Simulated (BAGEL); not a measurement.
# B3LYP/6-31G(d) (density fitting with cc-pvqz-jkfit, spherical functions) run of H2SO4 (sulfuric acid)

Aim: the energy change on altering one bond length of H2SO4 (sulfuric acid) at B3LYP/6-31G* (density fitting with cc-pvqz-jkfit, spherical functions), from 2 runs. 

The calculation is run with BAGEL 1.2.2.

6 further runs of the same task are left out: 6 that didn't finish.

### Step 1. The structure to begin with

The species is H2SO4 (7 atoms), meant as a singlet with charge 0. As SMILES, `O=S(=O)(O)O`. The coordinates come from a PBE0-D4/def2-TZVP relaxation. This is one conformer, not always the lowest.

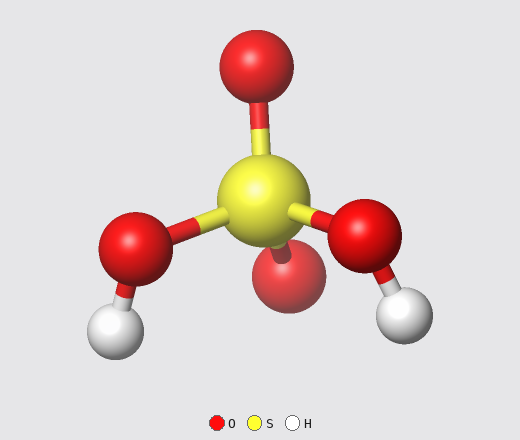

Viewed from a chosen angle; oxygen red, sulfur yellow, hydrogen white.

### Step 2. The energy at B3LYP/6-31G(d) (density fitting with cc-pvqz-jkfit, spherical functions)

Input file calc.json:

```json
{ "bagel": [

{
  "title": "molecule",
  "basis": "6-31gs.json",
  "df_basis": "cc-pvqz-jkfit",
  "angstrom": true,
  "geometry": [
    { "atom": "O", "xyz": [    0.378560,   -1.582120,    0.852810 ] },
    { "atom": "S", "xyz": [   -0.025180,   -0.469810,    0.088090 ] },
    { "atom": "O", "xyz": [   -0.941220,   -0.546190,   -1.001730 ] },
    { "atom": "O", "xyz": [   -0.574200,    0.600630,    1.111480 ] },
    { "atom": "O", "xyz": [    1.296500,    0.218440,   -0.436390 ] },
    { "atom": "H", "xyz": [   -1.246070,    1.137720,    0.671090 ] },
    { "atom": "H", "xyz": [    1.111610,    0.641340,   -1.285360 ] }
  ]
},
{ "title": "ks", "xc_func": "b3lyp" },
{ "title": "print", "file": "orbitals.molden", "orbitals": true }

]}
```

The basis set 6-31G* is read from a file made from the Basis Set Exchange's data (not shown).

The run is started by

```sh
$ BAGEL_NUM_THREADS=1 BAGEL calc.json > calc.out
```

Log:

```text
* using 1 threads per process

  ===============================================================
  ===============================================================

  *** Geometry ***

  { "atom" : "O", "xyz" : [      0.715375,     -2.989773,      1.611577 ] },
  { "atom" : "S", "xyz" : [     -0.047583,     -0.887812,      0.166466 ] },
  { "atom" : "O", "xyz" : [     -1.778648,     -1.032150,     -1.892995 ] },
  { "atom" : "O", "xyz" : [     -1.085081,      1.135026,      2.100393 ] },
  { "atom" : "O", "xyz" : [      2.450030,      0.412792,     -0.824658 ] },
  { "atom" : "H", "xyz" : [     -2.354731,      2.149979,      1.268176 ] },
  { "atom" : "H", "xyz" : [      2.100638,      1.211957,     -2.428978 ] },

  Number of auxiliary basis functions:      674

  Since a DF basis is specified, we compute 2- and 3-index integrals:
    o Being stored without compression. Storage requirement is 0.033 GB

  Number of basis functions:       78
  Number of electrons      :       50

    * METHOD: MOLECULE                             0.48

  *** Kohn-Sham DFT ***

    * Removing 13872 points whose weight is below 1.00e-10
    * Grid points: 90470

  === Nuclear Repulsion ===
   290.8838037208

       - DIIS with orbital gradients will be used.

  === KS iteration (b3lyp / 6-31gs.json) ===
      0       -639.18328562          0.14842291           0.40
      1       -541.16263868          0.24172668           0.36
      2       -629.54506012          0.14686514           0.39
      3       -664.60558798          0.17705477           0.39
      4       -696.97662735          0.08721506           0.34
      5       -685.41896803          0.13997589           0.39
      6       -685.51935444          0.14132795           0.38
      7       -687.63004075          0.13094277           0.36
      8       -679.72139708          0.18708157           0.35
      9       -700.11767307          0.01340059           0.38
     10       -700.06144562          0.01750358           0.39
     11       -700.18532582          0.00219217           0.36
     12       -700.18691025          0.00087767           0.39
     13       -700.18711724          0.00063536           0.39
     14       -700.18729346          0.00018212           0.36
     15       -700.18730976          0.00002150           0.39
     16       -700.18730988          0.00001470           0.37
     17       -700.18730997          0.00000085           0.36
     18       -700.18730997          0.00000052           0.39
     19       -700.18730997          0.00000014           0.37
     20       -700.18730997          0.00000006           0.39
     21       -700.18730997          0.00000004           0.38
     22       -700.18730997          0.00000001           0.37
     23       -700.18730997          0.00000001           0.39
    * SCF iteration converged.

    * Permanent dipole moment:
           (    0.234171,    -1.469167,     0.657133) a.u.

    * METHOD: KS                                   9.40

    * METHOD: PRINT                                0.01

  ===============================================================
```

Run time: 10 s. Hardware: 1 thread of Arm Neoverse V2, shared host; peak memory 0.38 GiB.

### Step 3. The distorted shape, same level

Input file input.json:

```json
{ "bagel": [

{
  "title": "molecule",
  "basis": "6-31gs.json",
  "df_basis": "cc-pvqz-jkfit",
  "angstrom": true,
  "geometry": [
    { "atom": "O", "xyz": [    1.111397,   -1.521016,    1.724672 ] },
    { "atom": "S", "xyz": [    0.707657,   -0.408706,    0.959952 ] },
    { "atom": "O", "xyz": [   -0.941220,   -0.546190,   -1.001730 ] },
    { "atom": "O", "xyz": [    0.158637,    0.661734,    1.983342 ] },
    { "atom": "O", "xyz": [    2.029337,    0.279544,    0.435472 ] },
    { "atom": "H", "xyz": [   -0.513233,    1.198824,    1.542952 ] },
    { "atom": "H", "xyz": [    1.844447,    0.702444,   -0.413498 ] }
  ]
},
{
  "title": "ks",
  "xc_func": "b3lyp"
},
{
  "title": "print",
  "file": "orbitals.molden",
  "orbitals": true
}

]}
```

The basis set 6-31G* is read from a file made from the Basis Set Exchange's data (not shown).

The run is started by

```sh
$ BAGEL_NUM_THREADS=1 BAGEL input.json > input.out
```

Log:

```text
* using 1 threads per process

  ===============================================================
  ===============================================================

  *** Geometry ***

  { "atom" : "O", "xyz" : [      2.100236,     -2.874304,      3.259158 ] },
  { "atom" : "S", "xyz" : [      1.337278,     -0.772342,      1.814046 ] },
  { "atom" : "O", "xyz" : [     -1.778648,     -1.032150,     -1.892995 ] },
  { "atom" : "O", "xyz" : [      0.299780,      1.250496,      3.747973 ] },
  { "atom" : "O", "xyz" : [      3.834891,      0.528262,      0.822923 ] },
  { "atom" : "H", "xyz" : [     -0.969870,      2.265449,      2.915757 ] },
  { "atom" : "H", "xyz" : [      3.485500,      1.327427,     -0.781398 ] },

  Number of auxiliary basis functions:      674

  Since a DF basis is specified, we compute 2- and 3-index integrals:
    o Being stored without compression. Storage requirement is 0.033 GB

  Number of basis functions:       78
  Number of electrons      :       50

    * METHOD: MOLECULE                             0.46

  *** Kohn-Sham DFT ***

    * Removing 12432 points whose weight is below 1.00e-10
    * Grid points: 91910

  === Nuclear Repulsion ===
   257.0025577431

       - DIIS with orbital gradients will be used.

  === KS iteration (b3lyp / 6-31gs.json) ===
      0       -633.11306444          0.14260375           0.41
      1       -456.39190322          0.17645918           0.35
      2       -633.59712365          0.17304293           0.39
      3       -671.90328809          0.12697030           0.37
      4       -680.53899171          0.06652454           0.37
      5       -693.14703175          0.07447969           0.39
      6       -697.77365517          0.04927020           0.37
      7       -695.90084956          0.06632066           0.39
      8       -697.18657911          0.05131944           0.38
      9       -697.23991704          0.05056731           0.34
     10       -680.51314056          0.08150750           0.39
     11       -698.70543250          0.03511795           0.37
     12       -698.17737856          0.03993164           0.37
     13       -697.74361988          0.04445511           0.41
     14       -697.54129457          0.04676594           0.37
     15       -697.59526979          0.04595079           0.40
     16       -683.34913849          0.12391724           0.40
     17       -693.05422546          0.05471135           0.36
     18       -698.76439893          0.03433298           0.40
     19       -698.53858231          0.03887272           0.37
     20       -698.75831160          0.03522458           0.40
     21       -699.17679737          0.02794154           0.39
     22       -698.95157950          0.03157298           0.36
     23       -690.97787300          0.06657209           0.40
     24       -699.76093055          0.01770390           0.37
     25       -699.19695230          0.03096392           0.39
     26       -699.29187451          0.03015533           0.40
     27       -699.17396807          0.03171598           0.36
     28       -699.19875478          0.03094218           0.40
     29       -699.94907238          0.00755409           0.38
     30       -699.96415450          0.00648961           0.38
     31       -699.98512143          0.00169063           0.40
     32       -699.98611078          0.00072422           0.37
     33       -699.98633691          0.00036065           0.40
     34       -699.98640631          0.00001930           0.40
     35       -699.98640725          0.00001866           0.38
     36       -699.98640764          0.00000836           0.38
     37       -699.98640797          0.00001082           0.36
     38       -699.98640817          0.00000407           0.41
     39       -699.98640835          0.00000302           0.38
     40       -699.98640839          0.00000242           0.38
     41       -699.98640839          0.00000111           0.39
     42       -699.98640839          0.00000129           0.36
     43       -699.98640839          0.00000055           0.39
     44       -699.98640839          0.00000028           0.39
     45       -699.98640839          0.00000012           0.35
     46       -699.98640839          0.00000008           0.39
     47       -699.98640839          0.00000006           0.37
     48       -699.98640839          0.00000008           0.36
     49       -699.98640839          0.00000003           0.39
     50       -699.98640839          0.00000004           0.37
     51       -699.98640839          0.00000002           0.39
     52       -699.98640839          0.00000001           0.39
    * SCF iteration converged.

    * Permanent dipole moment:
           (   -0.232786,    -1.511778,     0.102783) a.u.

    * METHOD: KS                                  20.60

    * METHOD: PRINT                                0.01

  ===============================================================
```

Wall time 21 s (1 thread of Arm Neoverse V2, shared host); peak memory 0.38 GiB.

### Step 4. Summary of results

Level: B3LYP/6-31G* (density fitting with cc-pvqz-jkfit, spherical functions).

```
                                                         quantity          value
                                        first shape: total energy  -700.18731 Eh
                                       first shape: dipole moment         4.13 D
                                         first shape: HOMO energy       -9.04 eV
                                         first shape: LUMO energy        0.36 eV
                                       first shape: HOMO–LUMO gap        9.40 eV
                                    distorted shape: total energy  -699.98641 Eh
                                   distorted shape: dipole moment         3.90 D
                                     distorted shape: HOMO energy       -7.29 eV
                                     distorted shape: LUMO energy       -4.73 eV
                                   distorted shape: HOMO–LUMO gap        2.56 eV
energy change with the S2–O3 bond stretched from 1.426 to 2.566 Å       5.467 eV
```

One bond (distorted shape) is far stretched, which a spin-restricted single reference describes badly; a broken-symmetry solution may lie lower. With the S2–O3 bond stretched from 1.426 to 2.566 Å the energy rises by 5.47 eV (126 kcal/mol). The first shape isn't relaxed at this level, so the change isn't measured from a minimum. A restricted reference can't describe the breaking bond well at this length.
